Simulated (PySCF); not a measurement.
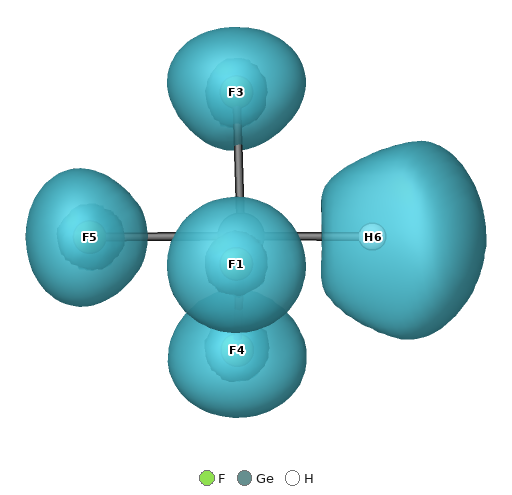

F4GeH (charge −1). Isosurface of the ELF at 0.75 (cyan), seen from one side. Only the valence region is drawn (cores and ρ < 0.01 e/Å³ removed).

Geometry: PBE0-D3(BJ)/ma-def2-SVP.

Method: PySCF, DFT single point, gas phase, functional wB97X.

Input

```
{"job": {"kind": "sp", "xc": "wB97X", "basis": "ma-def2-TZVP", "d3": "d3bj", "grid": 2}, "charge": -1, "multiplicity": 1}
F     -1.372323    -0.121824    -1.201584
Ge     0.179863     0.050797    -0.290901
F      1.148187    -1.419222     0.106252
F      0.707666     1.651016     0.361940
F     -0.746671    -0.201668     1.220709
H      0.970002     0.282323    -1.609573
```

Launched as:

```sh
OMP_NUM_THREADS=1 python redox_run.py task.json out
```

Question: Identify the bonds, lone pairs and shells in this picture.

Answer: At this value the surface marks out one region around a hydrogen nucleus and four regions wrapped around F (the valence shell of each).

Values along some short contacts:
Ge–F (1.79 Å): the ELF peaks at about 0.80 in the valence shell of F, 0.5 Å from its nucleus, and is about 0.25 at the midpoint. Ge–H (1.55 Å): the ELF climbs to about 1 towards the hydrogen.

The PySCF run behind this (6 atoms in its input) took 13 s of wall time on one thread of Arm Neoverse V1, with a peak memory of 0.73 GiB. The host was shared with other jobs, which can slow a run.
